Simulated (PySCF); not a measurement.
## Electronic structure of C2F2O2 (Oxalyl fluoride) in real space

```
atom    x (Å)    y (Å)    z (Å)
   O  -1.3602  -0.8647  -0.6597
   C  -0.7556  -0.0257  -0.0960
   F  -1.3064   1.0222   0.4796
   C   0.7632   0.0162   0.0816
   O   1.3683   0.8468   0.6574
   F   1.3145  -1.0242  -0.5069
```

Geometry: PBE0-D3(BJ)/def2-SVP.

The calculation used PBE0/pcSseg-1, SCF density, gas phase, non-relativistic (PySCF 2.14.0).

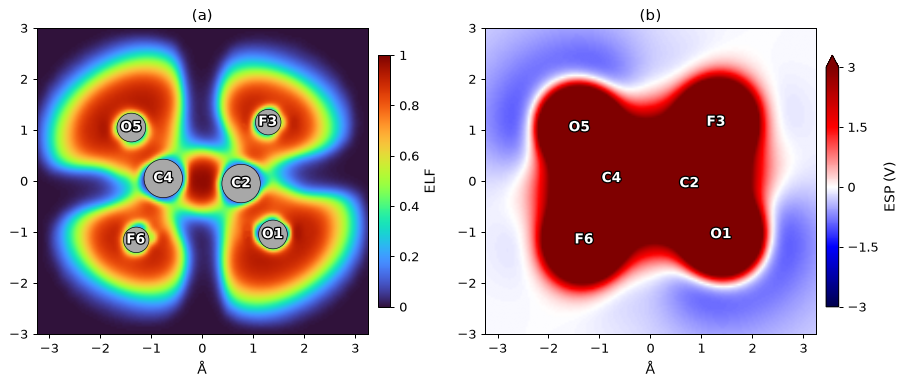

Figure 1. (a) electron localisation function; (b) molecular electrostatic potential on the molecular plane. Grey discs cover the atomic cores in the ELF map.

Q: What do the fields say about this system?

A:
- Atoms in the plane: O, C and F.
- C–O (1.18 Å): the ELF peaks at about 0.85 between the atoms; a multiple bond.
- C–F (1.32 Å): the ELF peaks at about 0.85 between the atoms; a polar covalent bond.
- C–C (1.53 Å): the ELF peaks at about 1 between the atoms, as expected for localised, covalent bonding.
- The ELF also peaks beside O1, F6, O5 and F3, away from the bonds: lone-pair regions.
- In this plane, outside the dense part of the molecule, the potential is most negative (−0.9 V) near O1 and O5.

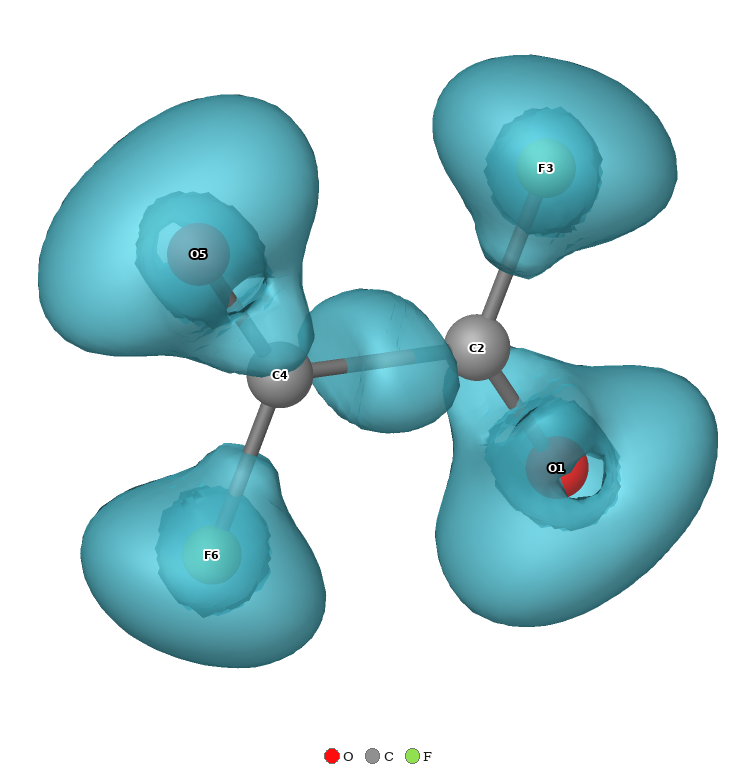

Figure 2. Isosurface of the ELF at 0.75 (cyan), seen at a tilt. Only the valence region is drawn (cores and ρ < 0.01 e/Å³ removed).

Q: Describe the localisation domains.

A: The surface consists of one region between bonded C–C atoms (shared pairs), two regions on F in which the atom's valence shell and bonds are merged and two regions on O in which the atom's valence shell and bonds are merged.

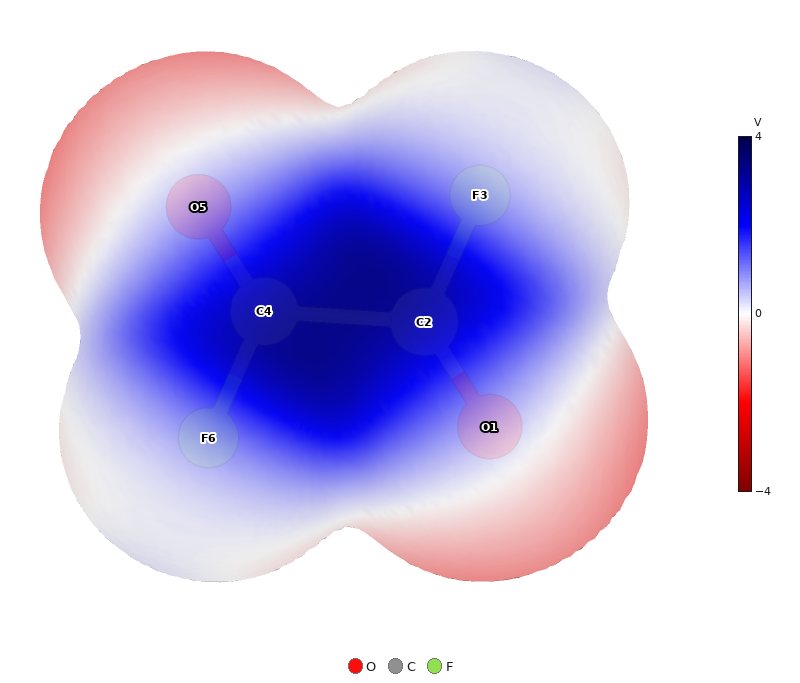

Figure 3. The electrostatic potential painted on the density surface at 0.004 e/bohr³, seen across its widest extent; red is negative and blue positive.

Q: Where is the surface potential most negative and most positive?

A: The most negative region (about −0.9 V) lies over O1 and O5, the most positive (about +3.3 V) over the π face of C2 and C4.

Q: What dipole moment does the calculation give?

A: Its dipole moment is zero.

Time and hardware: the PBE0/pcSseg-1 NMR shielding run behind this (6 atoms in its input) needed 6.5 s of wall time on one thread of Arm Neoverse V1, with a peak memory of 0.46 GiB. The host was shared, so the time is rough.
